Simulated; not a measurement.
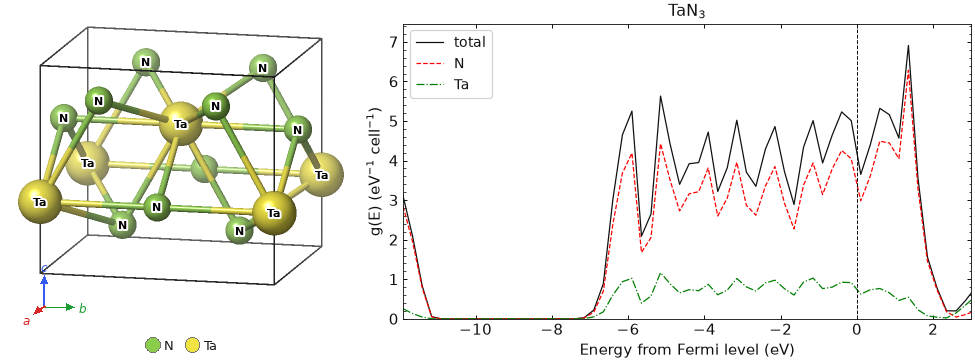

Density of states, beside the structure. Energies are counted from the Fermi level. The partial curves are projected on Löwdin-orthogonalised atomic shells.

Calculation on TaN$_{3}$, space group Pmmn (No. 59), 8 atoms in the cell, cell charge +1 e.

Method: DFT with PBE, PAW plane waves, no spin polarisation, 6×8×7 k mesh, 420 eV cutoff, Fermi-Dirac smearing of 0.012 eV.

Question: Metal or insulator, and how many states lie at the Fermi level?

Answer: It is a metal. The density of states at the Fermi level is about 4.3 per eV and cell (mean within 0.25 eV), or 0.54 per atom.

Question: What carries the states at the Fermi level?

Answer: By projected weight, the states within 0.3 eV of the Fermi level are N (80 %) and Ta (20 %).

The structure was built from a prototype or by substitution, so it need not be a known phase. The electron count is odd and the run has no spin polarisation, so a magnetic state may lie lower. The atoms aren't at rest in this cell (largest force 1.4 eV/Å), so the relaxed material can differ. The cell carries a charge of +1 e on a uniform background. Spin-orbit coupling is left out, which matters for Ta.

Cost: the run behind this (8 atoms in its input) took 2.1 min on one thread (processor not recorded). The program was a development build.
